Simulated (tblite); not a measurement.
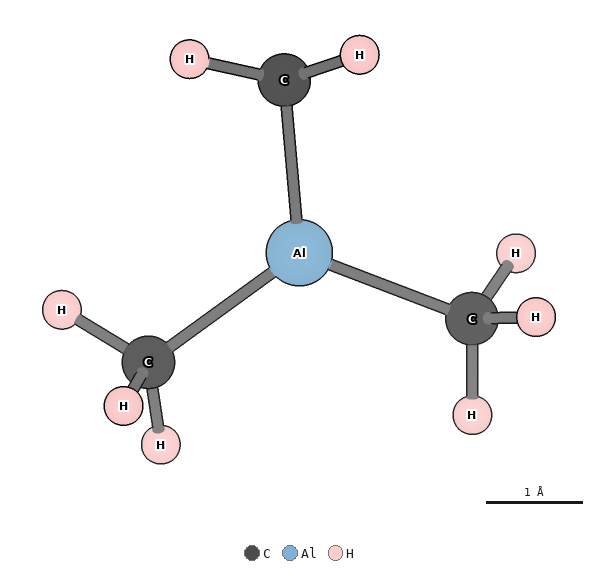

Fig. 1: The structure as given in the input (ball-and-stick view, seen at a tilt). Sticks mark near contacts. Bond lengths as drawn: Al–C 1.94 to 1.99 Å and C–H 1.08 to 1.13 Å.

## C$_{3}$H$_{8}$Al (charge +1): geometry relaxation (part 1 of 4)

The run: geometry relaxation of C$_{3}$H$_{8}$Al, charge +1. Method and program: GFN2-xTB geometry optimisation, gas phase (tblite 0.8.0).

Input file
```
{"job": {"kind": "relax", "xc": "GFN2-xTB", "basis": "xTB"}, "charge": 1, "multiplicity": 1}
C     -1.365700     1.355900     0.206100
Al    -0.006800    -0.013500     0.052000
C      1.902400     0.504300     0.255200
C     -0.504500    -1.880700    -0.241500
H     -1.186200     2.066800     1.044500
H     -2.406800     0.952300     0.343100
H      2.147300     1.299400    -0.493800
H      2.606700    -0.310800     0.126900
H      2.083100     0.951400     1.243300
H      0.308200    -2.512600    -0.621400
H     -1.377500    -1.997100    -0.900500
H     -0.811800    -2.365600     0.736500
```

The first line tells a small driver script what to run in tblite; the rest is the geometry in Å.

Run on 1 CPU thread, shared host.

Launch command:
```bash
OMP_NUM_THREADS=1 python <driver script> task.json out
```

Log
```
step      E/eV     max force
  0    -298.69219    1.796
  1    -298.78008    0.762
  2    -298.80755    0.410
  3    -298.82375    0.469
  4    -298.84706    0.423
  5    -298.85489    0.325
  6    -298.86378    0.263
  7    -298.87246    0.310
  8    -298.88298    0.370
  9    -298.89311    0.344
 10    -298.89923    0.193
 11    -298.90329    0.221
 12    -298.90838    0.175
 13    -298.91167    0.188
 14    -298.91354    0.154
 15    -298.91522    0.159
 16    -298.91813    0.174
 17    -298.92336    0.230
 18    -298.93040    0.309
 19    -298.93850    0.288
 20    -298.94592    0.196
 21    -298.95253    0.210
 22    -298.96181    0.361
 23    -298.96605    0.611
 24    -298.98444    0.553
 25    -299.00042    0.443
 26    -299.02059    0.393
 27    -299.03160    0.325
 28    -299.04599    0.357
 29    -299.06245    0.387
 30    -299.07398    0.316
 31    -299.08348    0.323
 32    -299.08885    0.213
 33    -299.09425    0.246
 34    -299.10458    0.461
 35    -299.11626    0.557
 36    -299.13246    0.569
 37    -299.14666    0.802
 38    -299.17413    0.326
 39    -299.19231    0.406
 40    -299.20725    0.312
 41    -299.21632    0.522
 42    -299.23355    0.403
 43    -299.26011    0.527
 44    -299.30575    0.680
 45    -299.35340    1.018
 46    -299.41325    1.072
 47    -299.51969    1.269
 48    -299.70547    2.114
 49    -299.95130    2.616
 50    -300.04726    2.196
 51    -300.21125    2.619
 52    -300.56266    2.207
 53    -300.85529    1.636
 54    -301.09834    2.118
 55    -301.25511    1.125
 56    -301.44507    1.028
 57    -301.63408    0.979
 58    -301.73161    0.771
 59    -301.81118    0.708
 60    -301.85578    0.471
 61    -301.88220    0.422
 62    -301.91724    0.332
 63    -301.93506    0.416
 64    -301.95812    0.539
 65    -301.97997    0.493
 66    -302.00416    0.449
 67    -302.02811    0.407
 68    -302.04863    0.353
 69    -302.06102    0.225
 70    -302.06877    0.220
 71    -302.07472    0.222
 72    -302.08148    0.226
 73    -302.08916    0.182
 74    -302.09665    0.230
 75    -302.10410    0.246
 76    -302.11290    0.266
 77    -302.12180    0.279
 78    -302.13045    0.266
 79    -302.14087    0.202
 80    -302.15219    0.191
 81    -302.15849    0.240
 82    -302.16166    0.213
 83    -302.16501    0.205
 84    -302.16863    0.170
 85    -302.17279    0.184
 86    -302.17700    0.149
 87    -302.18125    0.173
 88    -302.18735    0.246
 89    -302.19615    0.318
 90    -302.20807    0.496
 91    -302.21250    0.373
 92    -302.22303    0.398
 93    -302.22901    0.165
 94    -302.23065    0.079
 95    -302.23128    0.052
 96    -302.23156    0.037
 97    -302.23179    0.027
 98    -302.23192    0.027
 99    -302.23201    0.025
100    -302.23208    0.023
101    -302.23221    0.036
102    -302.23238    0.039
103    -302.23258    0.042
104    -302.23270    0.027
105    -302.23276    0.024
106    -302.23281    0.022
107    -302.23291    0.022
108    -302.23302    0.027
109    -302.23312    0.033
110    -302.23323    0.033
111    -302.23337    0.036
112    -302.23359    0.044
113    -302.23389    0.045
114    -302.23412    0.029
115    -302.23420    0.015
116    -302.23422    0.015
117    -302.23423    0.007
```

Trajectory as extended XYZ (Å, eV, eV/Å), 66 of the 118 frames kept, from step=0 to step=117
```
12
Properties=species:S:1:pos:R:3:forces:R:3 step=0 energy=-298.69219
C    -1.3657    1.3559    0.2061   -0.9490   0.1770   0.8310
Al   -0.0068   -0.0135    0.0520    0.7860  -0.2250  -0.3430
C     1.9024    0.5043    0.2552    0.4360   1.0400  -0.1120
C    -0.5045   -1.8807   -0.2415   -0.8190  -1.3990   0.7740
H    -1.1862    2.0668    1.0445   -0.1100  -0.0910  -0.4110
H    -2.4068    0.9523    0.3431    0.5430   0.3410  -0.1980
H     2.1473    1.2994   -0.4938   -0.2250  -0.4460   0.3510
H     2.6067   -0.3108    0.1269   -0.0090  -0.3240  -0.0880
H     2.0831    0.9514    1.2433   -0.1110  -0.0520  -0.0370
H     0.3082   -2.5126   -0.6214    0.0970   0.3130  -0.0990
H    -1.3775   -1.9971   -0.9005    0.1200   0.1310  -0.0370
H    -0.8118   -2.3656    0.7365    0.2420   0.5360  -0.6320
12
Properties=species:S:1:pos:R:3:forces:R:3 step=2 energy=-298.80755
C    -1.3865    1.3560    0.2292    0.1900  -0.2900   0.1970
Al    0.0176   -0.0210    0.0396    0.3050  -0.1440  -0.2330
C     1.9172    0.5265    0.2540    0.1350  -0.0390   0.0960
C    -0.5254   -1.9180   -0.2249   -0.0610  -0.0890  -0.1660
H    -1.1902    2.0682    1.0347   -0.0900   0.2290  -0.0020
H    -2.3974    0.9621    0.3376   -0.2760   0.0880  -0.0510
H     2.1425    1.2913   -0.4877    0.0550   0.1530  -0.1280
H     2.6031   -0.3175    0.1243   -0.0890  -0.0300  -0.0400
H     2.0803    0.9517    1.2449    0.0060   0.0860   0.1300
H     0.3112   -2.5020   -0.6244    0.0700   0.1480  -0.0530
H    -1.3762   -1.9937   -0.9031   -0.1200  -0.0030  -0.1170
H    -0.8077   -2.3539    0.7262   -0.1260  -0.1090   0.3660
12
Properties=species:S:1:pos:R:3:forces:R:3 step=4 energy=-298.84706
C    -1.3833    1.3308    0.2590    0.2020  -0.3470   0.1340
Al    0.0541   -0.0371    0.0151   -0.0730  -0.0840   0.0300
C     1.9350    0.5367    0.2595   -0.1020  -0.0720  -0.0290
C    -0.5423   -1.9440   -0.2252    0.0710   0.3330  -0.0280
H    -1.2001    2.0871    1.0282   -0.0770   0.0960  -0.0540
H    -2.4133    0.9756    0.3298   -0.1450   0.1000  -0.0570
H     2.1450    1.2986   -0.4935    0.1500   0.1170  -0.0230
H     2.5954   -0.3237    0.1198    0.0900   0.0290   0.0050
H     2.0799    0.9589    1.2560    0.0810   0.0500   0.0150
H     0.3187   -2.4852   -0.6306   -0.0070  -0.0240  -0.0110
H    -1.3859   -1.9929   -0.9142   -0.1170  -0.1070  -0.0390
H    -0.8148   -2.3550    0.7465   -0.0730  -0.0920   0.0570
12
Properties=species:S:1:pos:R:3:forces:R:3 step=5 energy=-298.85489
C    -1.3794    1.3181    0.2697    0.0730  -0.2650   0.1730
Al    0.0626   -0.0430    0.0092   -0.1100  -0.0580   0.1040
C     1.9381    0.5386    0.2603   -0.0870  -0.0230  -0.0600
C    -0.5459   -1.9455   -0.2253    0.0360   0.2630   0.0080
H    -1.2042    2.0937    1.0253   -0.0670   0.0090  -0.1080
H    -2.4196    0.9812    0.3267   -0.0340   0.1120  -0.0710
H     2.1482    1.3023   -0.4951    0.1480   0.0570   0.0420
H     2.5950   -0.3249    0.1187    0.1080   0.0610   0.0170
H     2.0812    0.9616    1.2591    0.0790   0.0160  -0.0570
H     0.3205   -2.4811   -0.6325   -0.0670  -0.0260   0.0210
H    -1.3904   -1.9946   -0.9178   -0.0480  -0.1100   0.0310
H    -0.8178   -2.3566    0.7522   -0.0310  -0.0370  -0.1010
12
Properties=species:S:1:pos:R:3:forces:R:3 step=7 energy=-298.87246
C    -1.3711    1.2793    0.3029   -0.2310   0.0040   0.2070
Al    0.0736   -0.0571    0.0057    0.0000   0.0420   0.2090
C     1.9405    0.5419    0.2579    0.0530   0.0740  -0.0760
C    -0.5522   -1.9365   -0.2257   -0.0860  -0.1260   0.0140
H    -1.2159    2.1053    1.0116   -0.0120  -0.1120  -0.1340
H    -2.4323    0.9991    0.3154    0.0970   0.0790  -0.1060
H     2.1638    1.3119   -0.4946    0.0930  -0.0590   0.1160
H     2.6006   -0.3222    0.1177    0.0850   0.1070   0.0180
H     2.0884    0.9671    1.2597    0.0330  -0.0470  -0.1580
H     0.3180   -2.4738   -0.6338   -0.1430   0.0120   0.0630
H    -1.4003   -2.0045   -0.9209    0.0760  -0.0510   0.1280
H    -0.8249   -2.3608    0.7544    0.0350   0.0780  -0.2810
12
Properties=species:S:1:pos:R:3:forces:R:3 step=9 energy=-298.89311
C    -1.3740    1.2270    0.3599   -0.2820   0.1650   0.1070
Al    0.0866   -0.0714    0.0187    0.0870   0.0930   0.2130
C     1.9465    0.5482    0.2494    0.1440   0.0630  -0.0330
C    -0.5640   -1.9293   -0.2282   -0.0650  -0.2500  -0.0400
H    -1.2317    2.1135    0.9859    0.0550  -0.0780   0.0190
H    -2.4458    1.0275    0.2920    0.0020  -0.0110  -0.1570
H     2.1926    1.3224   -0.4874    0.0340  -0.0320   0.0010
H     2.6155   -0.3099    0.1177    0.0690   0.0490  -0.0220
H     2.1009    0.9713    1.2495   -0.0080  -0.0300  -0.0660
H     0.3049   -2.4650   -0.6313   -0.0250  -0.0390   0.0010
H    -1.4098   -2.0217   -0.9166   -0.0080   0.0350   0.0210
H    -0.8332   -2.3629    0.7406   -0.0040   0.0350  -0.0440
12
Properties=species:S:1:pos:R:3:forces:R:3 step=11 energy=-298.90329
C    -1.3877    1.2112    0.3891    0.0030   0.0190  -0.0490
Al    0.0938   -0.0729    0.0375   -0.0240   0.0090   0.1270
C     1.9555    0.5530    0.2437    0.0650  -0.0080   0.0010
C    -0.5707   -1.9348   -0.2316    0.0310  -0.0110  -0.0150
H    -1.2356    2.1138    0.9772    0.0290   0.0600   0.1640
H    -2.4536    1.0391    0.2726   -0.1590  -0.0300  -0.1500
H     2.2081    1.3264   -0.4851    0.0270   0.0490  -0.1020
H     2.6270   -0.3018    0.1165    0.0760  -0.0170  -0.0440
H     2.1067    0.9720    1.2421    0.0180   0.0290   0.0600
H     0.2982   -2.4650   -0.6305    0.0610  -0.1010  -0.0540
H    -1.4156   -2.0278   -0.9142   -0.0800   0.0510  -0.0690
H    -0.8377   -2.3633    0.7332   -0.0460  -0.0500   0.1320
12
Properties=species:S:1:pos:R:3:forces:R:3 step=13 energy=-298.91167
C    -1.4025    1.2126    0.3991    0.1480  -0.0910  -0.0720
Al    0.0939   -0.0701    0.0630   -0.0450  -0.0680  -0.0250
C     1.9669    0.5561    0.2398   -0.0400  -0.0280   0.0160
C    -0.5721   -1.9431   -0.2342    0.0320   0.0930   0.0520
H    -1.2338    2.1137    0.9866   -0.0870   0.0420   0.1420
H    -2.4658    1.0414    0.2485   -0.0900   0.0490  -0.0860
H     2.2176    1.3299   -0.4909   -0.0070   0.0220  -0.0610
H     2.6406   -0.2975    0.1123    0.0420  -0.0110  -0.0340
H     2.1110    0.9732    1.2403    0.0640   0.0490   0.0550
H     0.2975   -2.4751   -0.6335   -0.0120  -0.0600  -0.0280
H    -1.4224   -2.0255   -0.9160    0.0190   0.0540  -0.0080
H    -0.8424   -2.3658    0.7354   -0.0250  -0.0520   0.0500
12
Properties=species:S:1:pos:R:3:forces:R:3 step=14 energy=-298.91354
C    -1.4041    1.2081    0.4044    0.0270   0.0020  -0.0340
Al    0.0949   -0.0720    0.0695   -0.0260  -0.0730  -0.0500
C     1.9703    0.5573    0.2388   -0.0290  -0.0010   0.0190
C    -0.5731   -1.9443   -0.2338    0.0280   0.0570   0.0560
H    -1.2362    2.1154    0.9907   -0.1140  -0.0700   0.0760
H    -2.4719    1.0450    0.2385    0.0750   0.0720  -0.0560
H     2.2215    1.3320   -0.4937   -0.0320  -0.0190  -0.0160
H     2.6458   -0.2963    0.1102    0.0120   0.0110  -0.0250
H     2.1141    0.9750    1.2410    0.0650   0.0340   0.0090
H     0.2968   -2.4783   -0.6351   -0.0580  -0.0340  -0.0030
H    -1.4247   -2.0245   -0.9170    0.0620   0.0580   0.0290
H    -0.8449   -2.3677    0.7371   -0.0100  -0.0380  -0.0050
12
Properties=species:S:1:pos:R:3:forces:R:3 step=16 energy=-298.91813
C    -1.4021    1.2126    0.3965   -0.0620   0.0480   0.0580
Al    0.0904   -0.0756    0.0728    0.1100   0.0230  -0.0460
C     1.9700    0.5566    0.2402    0.0270   0.0350   0.0100
C    -0.5692   -1.9414   -0.2291   -0.0310  -0.1040   0.0310
H    -1.2446    2.1099    1.0065   -0.1060  -0.1360   0.0020
H    -2.4717    1.0490    0.2263    0.1410   0.0810  -0.0610
H     2.2185    1.3306   -0.4988   -0.0700  -0.0730   0.0570
H     2.6505   -0.2952    0.1062   -0.0490   0.0520   0.0000
H     2.1207    0.9784    1.2428    0.0430  -0.0060  -0.0810
H     0.2930   -2.4869   -0.6369   -0.0780   0.0240   0.0370
H    -1.4205   -2.0157   -0.9156    0.0670   0.0600   0.0590
H    -0.8467   -2.3725    0.7397    0.0090  -0.0020  -0.0640
12
Properties=species:S:1:pos:R:3:forces:R:3 step=18 energy=-298.93040
C    -1.4039    1.2083    0.4020   -0.1390   0.0440   0.1020
Al    0.0960   -0.0902    0.0871    0.2300   0.2060   0.0150
C     1.9787    0.5610    0.2424    0.0590   0.0470  -0.0170
C    -0.5656   -1.9432   -0.2132   -0.0780  -0.2040  -0.0380
H    -1.2870    2.0862    1.0516   -0.0190  -0.1850  -0.0420
H    -2.4693    1.0811    0.1655    0.2410   0.0270  -0.0810
H     2.2148    1.3265   -0.5112   -0.1190  -0.0490   0.0950
H     2.6685   -0.2832    0.0919   -0.1300   0.0380   0.0500
H     2.1514    0.9920    1.2399    0.0020  -0.0420  -0.1560
H     0.2721   -2.5106   -0.6407    0.0000   0.0620   0.0830
H    -1.4099   -1.9874   -0.9081   -0.0510   0.0430   0.0470
H    -0.8575   -2.3907    0.7434    0.0050   0.0130  -0.0580
12
Properties=species:S:1:pos:R:3:forces:R:3 step=20 energy=-298.94592
C    -1.4111    1.2005    0.4152    0.0660  -0.0880   0.0090
Al    0.1174   -0.0980    0.1057    0.0640   0.1420   0.0770
C     1.9923    0.5691    0.2441   -0.0140   0.0080  -0.0440
C    -0.5657   -1.9542   -0.1947   -0.0500   0.0410  -0.0660
H    -1.3447    2.0446    1.1094    0.0610  -0.1290   0.0340
H    -2.4508    1.1254    0.0796    0.1510  -0.0570  -0.1120
H     2.2026    1.3209   -0.5229   -0.0870   0.1110  -0.0070
H     2.6836   -0.2668    0.0765   -0.0960  -0.0850   0.0620
H     2.1926    1.0086    1.2277   -0.0040   0.0050  -0.0490
H     0.2465   -2.5375   -0.6405    0.1250   0.0480   0.0710
H    -1.4017   -1.9480   -0.8961   -0.1830   0.0000   0.0070
H    -0.8726   -2.4149    0.7465   -0.0330   0.0030   0.0180
12
Properties=species:S:1:pos:R:3:forces:R:3 step=22 energy=-298.96181
C    -1.4104    1.1900    0.4205    0.3420  -0.1090   0.0350
Al    0.1440   -0.0923    0.1271   -0.2240  -0.1590   0.0860
C     2.0019    0.5776    0.2433   -0.0210   0.0300  -0.0400
C    -0.5686   -1.9603   -0.1786   -0.0290   0.2350  -0.0190
H    -1.4040    1.9802    1.1783    0.0730  -0.1530   0.0460
H    -2.4052    1.1667   -0.0191   -0.0420  -0.0920  -0.1720
H     2.1740    1.3218   -0.5344    0.0040   0.2000  -0.1200
H     2.6859   -0.2578    0.0666   -0.0150  -0.1740   0.0030
H     2.2371    1.0266    1.2085   -0.0010   0.0800   0.1130
H     0.2282   -2.5608   -0.6312    0.1130   0.1280   0.0370
H    -1.4047   -1.9019   -0.8789   -0.1500  -0.0620   0.0060
H    -0.8898   -2.4398    0.7484   -0.0480   0.0750   0.0250
12
Properties=species:S:1:pos:R:3:forces:R:3 step=23 energy=-298.96605
C    -1.4045    1.1670    0.4382   -0.1650   0.0540  -0.2740
Al    0.1680   -0.0924    0.1552   -0.4130  -0.4000   0.0650
C     2.0130    0.5885    0.2394    0.0490   0.1070  -0.0040
C    -0.5748   -1.9600   -0.1642   -0.0380   0.2410   0.0360
H    -1.4642    1.9122    1.2436    0.0350  -0.2770  -0.0480
H    -2.3612    1.2111   -0.1279    0.5530  -0.1240   0.2290
H     2.1512    1.3301   -0.5474    0.0530   0.1740  -0.1470
H     2.6908   -0.2504    0.0569   -0.0020  -0.1820  -0.0560
H     2.2842    1.0472    1.1893   -0.0290   0.1030   0.1670
H     0.2103   -2.5794   -0.6201    0.0440   0.2430   0.0090
H    -1.4142   -1.8608   -0.8605   -0.0460  -0.1160   0.0300
H    -0.9102   -2.4634    0.7480   -0.0420   0.1770  -0.0070
```

Run time: the GFN2-xTB geometry optimisation behind this (12 atoms in its input) took 0.42 s (wall time) on one thread of Arm Neoverse V2. The machine was shared with other jobs, which can slow a run.
